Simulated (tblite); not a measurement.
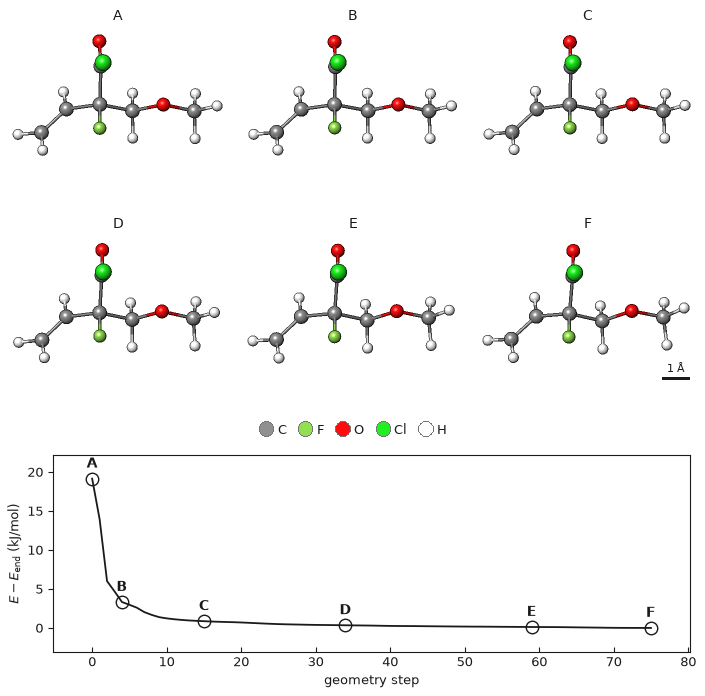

Frames of a relaxation of C6H8ClFO2, marked on the history of the run. Style: ball-and-stick. Shown from a free direction.

The calculation used tblite, GFN2-xTB geometry optimisation, gas phase. 

### Describe the path.

An H atom moves most after the best rigid fit: 0.25 Å. Largest moves by element: H 0.25 Å, O 0.18 Å, Cl 0.11 Å, C 0.10 Å, F 0.04 Å. Among the contacts that change: C–O 1.229 → 1.188 Å, C–C 1.539 → 1.508 Å, C–O 1.425 → 1.402 Å, C–H 1.095 → 1.075 Å. Bond angles that change, for instance: C–C–H 119.5° → 122.8°, O–C–Cl 124.9° → 121.9°, O–C–H 108.5° → 111.2°. After 75 geometry steps the energy has fallen by 19.1 kJ/mol. From step 0 to 4: an O atom moves most (0.06 Å), energy −15.8 kJ/mol. From step 4 to 15: an H atom moves most (0.07 Å), energy −2.46 kJ/mol. From step 15 to 34: an O atom moves most (0.09 Å), energy −0.52 kJ/mol. From step 34 to 59: an H atom moves most (0.09 Å), energy −0.22 kJ/mol. From step 59 to 75: an H atom moves most (0.10 Å), energy −0.12 kJ/mol.
